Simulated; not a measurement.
# VTe8Mo3: a trial structure relaxed, part 3 of 4

Aim: relax a trial structure of VTe8Mo3 and see where it ends.

DFT PBE, scalar-relativistic, plane waves, PAW. The steps go on from the part before.

## Step 4: Second relaxation, mesh chosen anew

input.yaml reads:

```yaml
crystal:
  lattice:
    - [3.5659804486, 0.0, 0.0]
    - [-1.7829902243, 3.0882296579, 0.0]
    - [0.0, 0.0, 34.7841793]
  atoms:
    - { symbol: V, position: [0.0, 0.0, 0.0], spin: 1.09 }
    - { symbol: Te, position: [0.3333333333, 0.6666666667, 0.195867] }
    - { symbol: Te, position: [0.3333333333, 0.6666666667, 0.448132] }
    - { symbol: Te, position: [0.3333333333, 0.6666666667, 0.700397] }
    - { symbol: Te, position: [0.3333333333, 0.6666666667, 0.949329] }
    - { symbol: Te, position: [0.3333333333, 0.6666666667, 0.050671] }
    - { symbol: Te, position: [0.3333333333, 0.6666666667, 0.299603] }
    - { symbol: Te, position: [0.3333333333, 0.6666666667, 0.551868] }
    - { symbol: Te, position: [0.3333333333, 0.6666666667, 0.804133] }
    - { symbol: Mo, position: [0.0, 0.0, 0.247734] }
    - { symbol: Mo, position: [0.0, 0.0, 0.5] }
    - { symbol: Mo, position: [0.0, 0.0, 0.752266] }
basis:
  ecutwfc: 420
kpoints:
  mp_grid: { grid: [12, 12, 2] }
hamiltonian:
  xc: pbe
scf:
  occupations: { method: gaussian, width: 0.1 }
output:
  forces: true
  stress: true
  eigenvalues: true
  populations: true
  write_density: true
  write_potential: true
  elf: true
  volumetric_format: npy
magnetization:
  spin_polarized: true
relax:
  adjacent_minimum: "off"
  f_tol: 0.01
  max_steps: 80
  cell: { stress_tol: 0.05 }
```

On the command line:

```
dft run input.yaml --threads 4 --pin off --max-ram 8192MiB --backend cpu --events-out ev --progress --plain --runs-dir out
```

The program printed:

```text
Warning: RAYON_NUM_THREADS=4 ignored (pool sized by the plan → 4); use --threads N
Engine: dft, aarch64-unknown-linux-gnu
Pseudopotentials: kind: paw
Pseudopotential: V, paw, valence charge 13, recommended cutoff 420 eV (normal), V.paw
Pseudopotential: Te, paw, valence charge 16, recommended cutoff 420 eV (normal), Te.paw
Pseudopotential: Mo, paw, valence charge 14, recommended cutoff 420 eV (normal), Mo.paw
Functional definition: PBE
  parameter kappa = 0.804
  parameter beta = 0.06672455060314922
  exchange = pbe_x(kappa = kappa, mu = beta*pi^2/3)
  correlation = pbe_c(beta = beta)
Crystal: 12 atoms, lattice volume = 383.063 Å³
Basis set: ecut = 420 eV, 7383 PW (Γ), exchange–correlation on 48×48×480 points (8 copies of the dense FFT grid, shifted against one another)
Bands: 111, of which v1, the nominal top of the filled ones, is band 92 counted from 1 (91 counted from 0)
Symmetry: 12 space group operations
Space group: P-6m2 (ITA 187), of the structure as read, at distance tolerance 7.3e-5 Å
Magnetic group: BNS 187.209 (UNI 1439), of the structure as read, at distance tolerance 7.3e-5 Å
k-points: 38 of 288 (time reversal used)
Non-local potential: V, projectors of the file, l = 0: 3, l = 1: 2, l = 2: 3, l = 3: 1
Non-local potential: Te, projectors of the file, l = 0: 2, l = 1: 2, l = 2: 2, l = 3: 2
Non-local potential: Mo, projectors of the file, l = 0: 3, l = 1: 2, l = 2: 2, l = 3: 1
PAW form: soft (Blöchl's): semilocal exchange-correlation on the pseudo side does not see the compensation charge
PAW one-centre angular grid: V, 590 points (default); XC on 64 Gauss nodes
PAW one-centre angular grid: Te, 590 points (default); XC on 64 Gauss nodes
PAW one-centre angular grid: Mo, 590 points (default); XC on 64 Gauss nodes
Starting moments: Σ|m| = 1.09 μB on 1 of 12 sites
Initial wavefunctions: pseudopotential atomic-orbital guess
Functional: x = pbe(κ = 0.804, μ = 0.2195149727645171), c = pbe(β = 0.06672455060314922)
SCF iter   1: F=—  HF=-73625.624608 eV  |F-HF|=—  |Δ(HF+E_count)|=         —  Δρ=2.88e-2 (↑2.53e-2 ↓2.88e-2)  dr2=5.68e1  dr2_m=6.50e-2  M=0.403 μB ∫|m|=1.078 μB  β_m=0.30  ethr=3.10e-3  ⟨swp⟩=7.1  Hψ=31996  notcnv=0  defer=44
Mixer restart at iter 1: flushing history
preconditioner: auto → none  [metal: Δε(μ)=0.003 eV  Ē_g=7.235 eV  σ=0.100 eV  W_gap=0.01  n_scr=116 (ndim 8)  ℏωp=16.0 eV  f_vac=0.210  D(μ)=8.58/eV (n_scr^D=22)  sad-step TF]
SCF iter   2: F=—  HF=-73624.865915 eV  |F-HF|=—  |Δ(HF+E_count)|=   7.59e-1  Δρ=1.56e-2 (↑1.30e-2 ↓1.56e-2)  dr2=1.92e1  dr2_m=4.24e-2  M=0.457 μB ∫|m|=1.008 μB  β_m=0.34  ethr=3.10e-3  ⟨swp⟩=2.9  Hψ=11747  notcnv=0  defer=905
SCF iter   3: F=—  HF=-73628.162775 eV  |F-HF|=—  |Δ(HF+E_count)|=    3.30e0  Δρ=3.34e-2 (↑3.34e-2 ↓3.22e-2)  dr2=1.04e3  dr2_m=2.06e-2  M=0.898 μB ∫|m|=0.959 μB  β_m=0.19  ethr=3.10e-3  ⟨swp⟩=3.5  Hψ=14897  notcnv=0  defer=824  recentre
SCF iter   4: F=—  HF=-73640.054714 eV  |F-HF|=—  |Δ(HF+E_count)|=    1.19e1  Δρ=4.51e-2 (↑4.51e-2 ↓4.08e-2)  dr2=2.34e3  dr2_m=9.90e-2  M=1.311 μB ∫|m|=1.323 μB  β_m=0.13  ethr=3.10e-3  ⟨swp⟩=3.8  Hψ=13306  notcnv=0  defer=691
SCF iter   5: F=—  HF=-73624.812559 eV  |F-HF|=—  |Δ(HF+E_count)|=    1.52e1  Δρ=1.49e-2 (↑1.26e-2 ↓1.49e-2)  dr2=5.02e1  dr2_m=6.75e-2  M=0.231 μB ∫|m|=0.893 μB  β_m=0.09  ethr=3.10e-3  ⟨swp⟩=2.9  Hψ=11729  notcnv=0  defer=656
SCF iter   6: F=—  HF=-73623.521063 eV  |F-HF|=—  |Δ(HF+E_count)|=    1.29e0  Δρ=7.62e-3 (↑7.61e-3 ↓7.62e-3)  dr2=1.30e0  dr2_m=9.16e-3  M=0.835 μB ∫|m|=1.032 μB  β_m=0.15  ethr=3.10e-3  ⟨swp⟩=2.4  Hψ=10457  notcnv=0  defer=794
SCF iter   7: F=—  HF=-73623.407328 eV  |F-HF|=—  |Δ(HF+E_count)|=         —  Δρ=5.98e-3 (↑4.34e-3 ↓5.98e-3)  dr2=3.32e-1  dr2_m=1.66e-2  M=0.910 μB ∫|m|=1.185 μB  β_m=0.15  ethr=7.09e-4  ⟨swp⟩=2.2  Hψ=11229  notcnv=0  defer=889
SCF iter   8: F=—  HF=-73623.405396 eV  |F-HF|=—  |Δ(HF+E_count)|=   1.93e-3  Δρ=4.60e-3 (↑3.38e-3 ↓4.60e-3)  dr2=1.29e-1  dr2_m=1.92e-2  M=0.942 μB ∫|m|=1.238 μB  β_m=0.20  ethr=1.81e-4  ⟨swp⟩=2.0  Hψ=15504  notcnv=0  defer=890
SCF iter   9: F=—  HF=-73623.422024 eV  |F-HF|=—  |Δ(HF+E_count)|=   1.66e-2  Δρ=2.67e-3 (↑1.82e-3 ↓2.67e-3)  dr2=4.26e-2  dr2_m=1.12e-2  M=0.973 μB ∫|m|=1.295 μB  β_m=0.23  ethr=7.04e-5  ⟨swp⟩=2.1  Hψ=15702  notcnv=0  defer=895
[... 14 lines left out ...]
SCF iter  24: F=—  HF=-73623.438068 eV  |F-HF|=—  |Δ(HF+E_count)|=   1.83e-8  Δρ=1.10e-6 (↑1.10e-6 ↓1.02e-6)  dr2=2.28e-8  dr2_m=2.95e-9  M=0.990 μB ∫|m|=1.368 μB  β_m=0.34  ethr=8.59e-12  ⟨swp⟩=2.2  Hψ=13016  notcnv=0  defer=848
SCF iter  25: F=-73623.438068 eV  HF=-73623.438068 eV  |F-HF|=1.33e-8  |Δ(HF+E_count)|=   4.00e-9  Δρ=6.51e-7 (↑6.30e-7 ↓6.51e-7)  dr2=1.55e-8  dr2_m=5.74e-10  M=0.990 μB ∫|m|=1.368 μB  ethr=8.59e-12  ⟨swp⟩=14.6  Hψ=57687  notcnv=0
SCF 1 converged in 25 iterations: F = -73623.438068 eV  dr2 = 1.55e-8
relax step   1: F+E_penalty+E_count = -73623.43806774 eV  Δ(F+E_penalty+E_count) = +0.000e0 eV  max|allowed force component| = 6.040e-3 eV/Å  Δτ_max = 0.0000 Å  P = -0.007 GPa  Ω = 383.063 Å³  (25 SCF iters, dr2 threshold 1.00e-7 eV, accepted)
Initial density: handed on by an earlier stage of this run
Starting moments: Σ|m| = 1.09 μB on 1 of 12 sites; this step starts from the density that it was given
Initial wavefunctions: pseudopotential atomic-orbital guess (no wavefunctions were taken with the density)
iter 1 solved again at ethr=1.44e-7 eV; its pass at ethr=3.10e-3 eV (dr2=2.64e-4 eV) is discarded
SCF iter   1: F=—  HF=-73623.437951 eV  |F-HF|=—  |Δ(HF+E_count)|=         —  Δρ=8.76e-7 (↑8.76e-7 ↓7.92e-7)  dr2=1.46e-8  dr2_m=1.50e-9  M=0.990 μB ∫|m|=1.368 μB  β_m=0.65  ethr=1.44e-7  ⟨swp⟩=4.0  Hψ=55568  notcnv=0
eigensolver tolerance schedule: the retry pair's looser diagonalisation over-reported the residual by 18082.49 of it (diagonalisation noise at 5.27 of the residual, at the tolerance the schedule requests for it); recorded, not acted on — ethr = c·dr2/N_el stays at c = 1.0e-1
preconditioner: auto → Resta (q_TF=auto, 2.412 Å⁻¹)  ε∞=6.4  [insulator: Δε(μ)=0.158 eV  Ē_g=6.910 eV  σ=0.100 eV  W_gap=0.74  n_scr=116 (ndim 8)  ℏωp=16.0 eV  f_vac=0.224  D(μ)=0.49/eV (n_scr^D=4)  ε∞_Penn≈6.4]
spin=Collinear: Resta preconditioning applied to the charge; magnetization (m = ρ↑ − ρ↓) channel mixes plain (no charge-response kernel on spin).
SCF iter   2: F=—  HF=-73623.438068 eV  |F-HF|=—  |Δ(HF+E_count)|=   1.17e-4  Δρ=6.15e-7 (↑6.15e-7 ↓6.00e-7)  dr2=1.25e-8  dr2_m=2.12e-10  M=0.990 μB ∫|m|=1.368 μB  β_m=0.37  ethr=7.97e-12  ⟨swp⟩=3.7  Hψ=22485  notcnv=0
SCF iter   3: F=—  HF=-73623.438068 eV  |F-HF|=—  |Δ(HF+E_count)|=   1.35e-9  Δρ=3.19e-7 (↑3.19e-7 ↓3.10e-7)  dr2=6.40e-10  dr2_m=2.80e-10  M=0.990 μB ∫|m|=1.368 μB  β_m=0.53  ethr=6.83e-12  ⟨swp⟩=2.0  Hψ=9384  notcnv=0
SCF iter   4: F=—  HF=-73623.438068 eV  |F-HF|=—  |Δ(HF+E_count)|=  2.91e-10  Δρ=1.27e-7 (↑1.19e-7 ↓1.27e-7)  dr2=1.53e-10  dr2_m=4.29e-11  M=0.990 μB ∫|m|=1.368 μB  β_m=0.56  ethr=1.00e-12  ⟨swp⟩=2.0  Hψ=10772  notcnv=0
SCF iter   5: F=—  HF=-73623.438068 eV  |F-HF|=—  |Δ(HF+E_count)|=  5.82e-11  Δρ=6.07e-8 (↑4.52e-8 ↓6.07e-8)  dr2=5.63e-11  dr2_m=4.93e-12  M=0.990 μB ∫|m|=1.368 μB  β_m=0.56  ethr=1.00e-12  ⟨swp⟩=2.0  Hψ=9367  notcnv=0
SCF iter   6: F=—  HF=-73623.438068 eV  |F-HF|=—  |Δ(HF+E_count)|=    0.00e0  Δρ=7.48e-8 (↑7.35e-8 ↓7.48e-8)  dr2=1.94e-10  dr2_m=2.27e-13  M=0.990 μB ∫|m|=1.368 μB  β_m=0.78  ethr=1.00e-12  ⟨swp⟩=1.0  Hψ=8436  notcnv=0
SCF iter   7: F=-73623.438068 eV  HF=-73623.438068 eV  |F-HF|=0.00e0  |Δ(HF+E_count)|=    0.00e0  Δρ=1.87e-8 (↑1.72e-8 ↓1.87e-8)  dr2=1.59e-11  dr2_m=2.15e-14  M=0.990 μB ∫|m|=1.368 μB  ethr=1.00e-12  ⟨swp⟩=5.7  Hψ=35054  notcnv=0
SCF 2 converged in 7 iterations: F = -73623.438068 eV  dr2 = 1.59e-11
relax step   2: F+E_penalty+E_count = -73623.43806776 eV  Δ(F+E_penalty+E_count) = -1.366e-8 eV  max|allowed force component| = 6.028e-3 eV/Å  Δτ_max = 0.0000 Å  P = -0.007 GPa  Ω = 383.063 Å³  stress off target by 1.06e-2 GPa  SCF on the basis re-selected at this cell (its energy is not comparable with the rows above)  (7 SCF iters)
basis re-selected at this cell: Δ(F+E_penalty+E_count) = -1.366e-8 eV, ΔP = +0.000 GPa vs the last step (what re-selecting the basis moved, of the pressure what is left beyond the Pulay correction that the steps carried, after the strain that the cell walked since its last selection, with what the two solves' SCF thresholds leave and, on support functions, any second-order correction that the steps lacked; it is no measure of the basis error at this ecutwfc). This SCF's stress stands 1.06e-2 GPa from its target on what of the cell is left free (relax.cell.stress_tol is 5.00e-2 GPa) and its largest allowed force component is 6.03e-3 eV/Å (relax.f_tol is 1.00e-2 eV/Å): within both
SCF converged after 7 iterations
Magnetization: 0.9896 μB (91.9948 up, 91.0052 down)
Absolute magnetization: 1.3717 μB (∫|ρ↑−ρ↓|, with the PAW one-centre terms)
Spin contamination: 0.0486 ħ² per cell (⟨S²⟩ above its minimum at these occupations)
Per-site moments (μB) at R_I (Å): [(0.9860629687509587, 1.1179677216657666), (0.00021262199072189194, 1.1292031942524448), (3.4863710150040255e-7, 1.129212650804705), (1.07854208243837e-5, 1.1292221074600934), (-0.05846680539505409, 1.1179677216657675), (-0.0584668053950542, 1.1179677216657666), (1.0785420824280477e-5, 1.1292221074600919), (3.4863710144014833e-7, 1.129212650804705), (0.000212621990721889, 1.129203194252443), (0.00011399160930520967, 1.1292031942524448), (4.0915255873000814e-7, 1.129212650804705), (0.00011399160930509333, 1.129203194252443)]
Free energy (F): -73623.438068 eV
Harris-Foulkes:  -73623.438068 eV  (|F-HF|=0.00e0)
Internal energy: -73623.435595 eV  (E = F + TS)
E sigma→0 (E₀):  -73623.436831 eV
Entropy (-TS):   -0.002473 eV (-0.206 meV/atom)
Fermi energy:    8.385642 eV
--- Per-component energies (eV) ---
  E_band       = -3043.432068
  E_kinetic    = 3104.832920
  E_local      = -25539.938529  (includes V_loc(G=0)·N_el)
  E_nonlocal   = -2093.506547
  E_hartree    = 13422.396119
  E_xc         = -1674.355164
  E_vxc        = -1684.347699  (∫ρ·V_xc dr)
  E_paw        = -48019.530612  (= ΣΔE_a)
  E_vpaw       = -3675.263276  (= ΣTr[D̂ρ^β])
  E_aug_tail   = -0.001084  (compensation charges beyond the density's cutoff)
  E_ewald      = -12823.332697
  E_smearing   = -0.002473  (= −TS)
  E_closure    = -0.000000  (closes the sum)
  Σ components = -73623.438068   (vs F -73623.438068, Δ=0.00e0)
--- Forces (eV/Å), atoms counted from 1 ---
  atom   1  V      0.00000000     0.00000000     0.00000000
  atom   2  Te     0.00000000    -0.00000000    -0.00360403
  atom   3  Te     0.00000000    -0.00000000     0.00071687
  atom   4  Te    -0.00000000    -0.00000000     0.00203214
  atom   5  Te     0.00000000    -0.00000000     0.00602818
  atom   6  Te     0.00000000    -0.00000000    -0.00602818
  atom   7  Te    -0.00000000    -0.00000000    -0.00203214
  atom   8  Te     0.00000000    -0.00000000    -0.00071687
  atom   9  Te     0.00000000    -0.00000000     0.00360403
  atom  10  Mo     0.00000000     0.00000000     0.00503833
  atom  11  Mo     0.00000000     0.00000000     0.00000000
  atom  12  Mo    -0.00000000     0.00000000    -0.00503833
  max |Σ_I F_I| component: 3.47e-17 eV/Å
--- Stress (GPa, compression-positive) ---
       -0.004665       0.000000       0.000000
       -0.000000      -0.004665       0.000000
        0.000000       0.000000      -0.010577
  P = ⅓ Tr σ = -0.0066 GPa (-0.066 kbar)
--- Band table (eV; the first three rows and the last of 76) ---
  k-point 0 ↑: bands = ["-56.2461", "-52.4294", "-52.4037", "-52.4037", "-30.1395", "-30.1395", "-30.0115", "-28.2351", "-28.2351", "-28.2248", "-28.2248", "-28.2093", "-28.2093", "-28.2093", "-28.2093", "-28.1982", "-28.1982", "-28.1982", "-28.1982", "-28.1667", "-28.1667", "-28.1561", "-28.1561", "-28.1422", "-28.1408", "-28.1408", "-28.1408", "-28.1408", "-28.1334", "-28.1295", "-28.1295", "-28.1294", "-28.1294", "-28.1164", "-28.1164", "-28.1067", "-28.1067", "-28.0206", "-28.0206", "-28.0161", "-28.0161", "-27.9586", "-27.9586", "-27.9564", "-27.9564", "-27.9506", "-27.9391", "-26.5654", "-26.5394", "-26.5394", "-26.4487", "-26.4487", "-26.4232", "-26.4232", "-26.4232", "-26.4232", "-4.2346", "-4.2077", "-4.2072", "-4.0794", "-3.2998", "-3.2716", "-3.2705", "-3.1463", "3.3382", "3.4022", "3.4279", "3.6270", "6.4007", "6.6151", "6.6151", "6.6160", "6.6408", "6.6408", "6.6408", "6.6408", "6.6646", "6.9626", "7.0875", "7.0875", "7.3823", "7.3823", "7.4083", "7.4083", "7.4083", "7.4083", "7.7700", "7.8682", "7.8682", "7.9103", "7.9404", "8.0945", "11.2725", "11.2725", "11.2766", "11.2766", "11.2892", "11.2892", "11.3046", "11.3046", "11.3064", "11.3064", "11.5482", "11.5482", "11.5756", "11.5756", "11.5765", "11.5765", "12.6561", "13.0580", "13.1448"]
[... 3 lines left out ...]
--- Relaxed structure (1 steps of the walk, 1 accepted, 1 SCFs on fresh bases) ---
  F+E_penalty+E_count = -73623.43806776 eV   max|allowed force component| = 6.028e-3 eV/Å   (the final SCF, on the basis selected at the relaxed cell)
  cell:  # Å, volume = 383.0631 Å³
    - [3.565980448607951, 0.0, 0.0]
    - [-1.7829902243039755, 3.0882296578931143, 0.0]
    - [0.0, 0.0, 34.7841793]
  atoms:
    - { symbol: V, position: [0.0, -2.8783559898885975e-17, 0.0] }
    - { symbol: Te, position: [0.33333333333333337, 0.6666666666666667, 0.195867] }
    - { symbol: Te, position: [0.33333333333333337, 0.6666666666666667, 0.44813200000000003] }
    - { symbol: Te, position: [0.33333333333333337, 0.6666666666666667, 0.700397] }
    - { symbol: Te, position: [0.33333333333333337, 0.6666666666666667, 0.949329] }
    - { symbol: Te, position: [0.33333333333333337, 0.6666666666666667, 0.050671] }
    - { symbol: Te, position: [0.33333333333333337, 0.6666666666666667, 0.299603] }
    - { symbol: Te, position: [0.33333333333333337, 0.6666666666666667, 0.551868] }
    - { symbol: Te, position: [0.33333333333333337, 0.6666666666666667, 0.804133] }
    - { symbol: Mo, position: [0.0, -2.8783559898885975e-17, 0.24773400000000004] }
    - { symbol: Mo, position: [0.0, -2.8783559898885975e-17, 0.5] }
    - { symbol: Mo, position: [0.0, -2.8783559898885975e-17, 0.7522660000000001] }
--- Löwdin populations: 12 sites ---
  site symbol       q [e]    m [muB]
     0      V     12.5312     1.2141
     1     Te     15.8859     0.0002
     2     Te     15.8888     0.0000
     3     Te     15.8900     0.0000
     4     Te     16.1180    -0.1278
     5     Te     16.1180    -0.1278
     6     Te     15.8900     0.0000
     7     Te     15.8888     0.0000
     8     Te     15.8859     0.0002
     9     Mo     14.0285     0.0001
    10     Mo     14.0285     0.0000
    11     Mo     14.0285     0.0001
  spilling = 0.004469 (of n_electrons = 183.000000)
```

Wall time 6.9 min (4 threads of Arm Neoverse V1, shared host); peak memory 2.6 GiB.

Relaxation path:

```
step  E - E(step 1) (eV/cell)  largest force component (eV/Å)  pressure (GPa)  volume (Å³)
   1                   0.0000                          0.0060           -0.01       383.06
   2                   0.0000                          0.0060           -0.01       383.06
```

Step 1 is the start. Step 2 repeats the geometry before it on a plane-wave basis chosen anew for that cell, so its energy need not be comparable with the rows above.

|  | before | after | change |
| --- | --- | --- | --- |
| a (Å) | 3.566 | 3.566 | 0.0 % |
| b (Å) | 3.566 | 3.566 | 0.0 % |
| c (Å) | 34.784 | 34.784 | 0.0 % |
| volume (Å³/atom) | 31.92 | 31.92 | 0.0 % |
| shortest distance (Å) | 2.710 | 2.710 | 0.0 % |
| space group (0.01 Å) | P-6m2 | P-6m2 | same |

The run keeps the 12 symmetry operations of the start, so it could not have lowered the symmetry.

Per atom:

```tsv
atom	moment in the atom's sphere (μB)	Löwdin electrons
V1	0.99	12.53
Te2	0.00	15.89
Te3	0.00	15.89
Te4	0.00	15.89
Te5	-0.06	16.12
Te6	-0.06	16.12
Te7	0.00	15.89
Te8	0.00	15.89
Te9	0.00	15.89
Mo10	0.00	14.03
Mo11	0.00	14.03
Mo12	0.00	14.03
```

The Löwdin counts miss 0.82 of the 183 electrons, which the atomic orbitals do not span, so they are no charges.

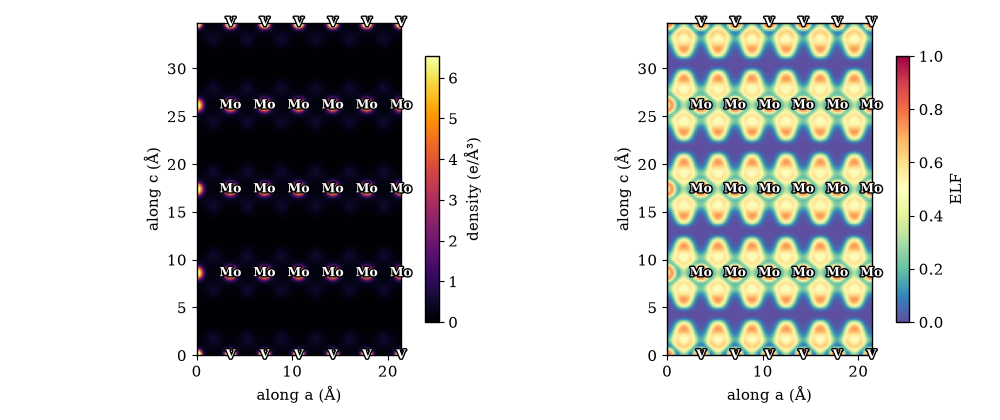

Density (left) and ELF (right) in a lattice plane of the grid's cell (edges 3.57 and 34.78 Å, at 1.000 of the third edge), which holds V and Mo. Only atoms in the plane are labelled; the density scale stops at 6.54 e/Å³. Both are smooth fields of the valence electrons: close to the nuclei they are not physical.

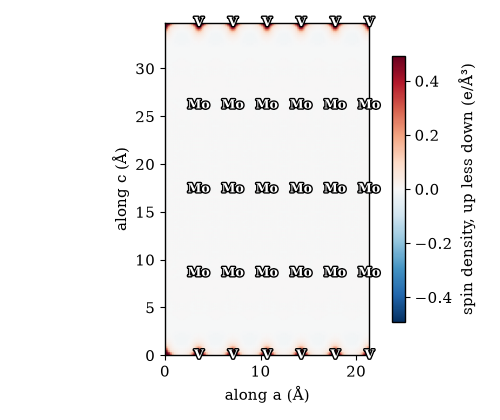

Spin density in a lattice plane of the grid's cell (edges 3.57 and 34.78 Å, at 1.000 of the third edge), which holds V and Mo.

Maxima of ELF outside the ion cores: 0.87 beside Te, off the lines to its neighbours, 1.4 Å from Te; 0.69 on the Te–V line, 1.3 Å from Te; 0.65 on the Te–Mo line, 1.2 Å from Te.

[end of part 3 of 4]
